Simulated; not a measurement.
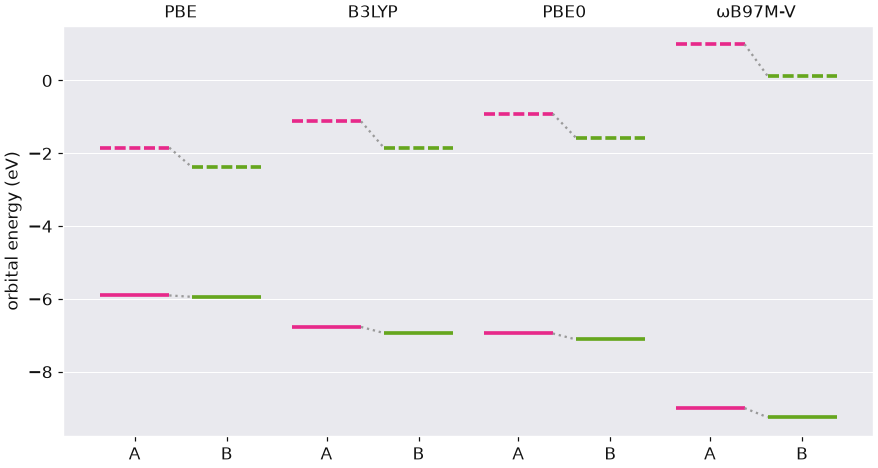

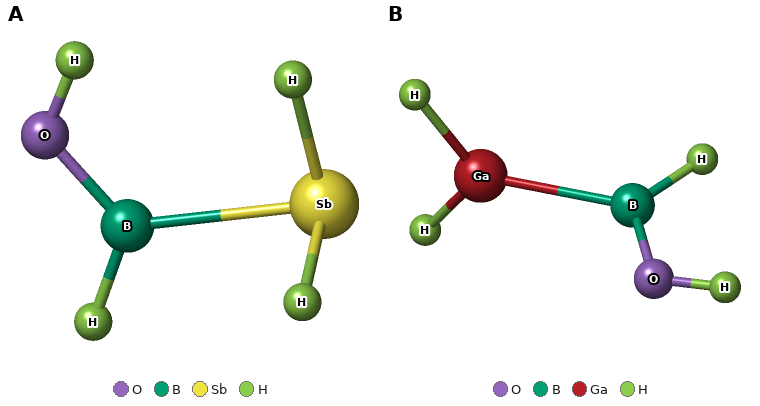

One change: A, BSbH₄O (SMILES O[BH][SbH2]), becomes B, GaBH₄O (SMILES O[BH][GaH2]). SbH₂ on B is replaced by GaH₂. HOMO (solid) and LUMO (dashed) computed in def2-TZVPP at PBE0-D4/def2-TZVP geometries, both minima by their frequencies, gas phase. Empty levels above zero depend strongly on the basis.

> What does the change do to HOMO and LUMO?

PBE: the HOMO falls by 0.04 eV, the LUMO falls by 0.54 eV, and the separation goes from 4.06 to 3.55 eV. B3LYP: the HOMO falls by 0.17 eV, the LUMO falls by 0.73 eV, and the separation goes from 5.65 to 5.09 eV. PBE0: the HOMO falls by 0.16 eV, the LUMO falls by 0.66 eV, and the separation goes from 6.04 to 5.54 eV. ωB97M-V: the HOMO falls by 0.25 eV, the LUMO falls by 0.87 eV, and the separation goes from 10.00 to 9.37 eV.

> Do the functionals agree on the effect?

They agree on the direction for both levels; the HOMO shift lies between −0.25 and −0.04 eV and the LUMO shift between −0.87 and −0.54 eV, while the separations themselves differ by up to 5.9 eV between functionals.

Note: core potentials past krypton; spin-orbit coupling is left out, and with Sb it can shift these values.
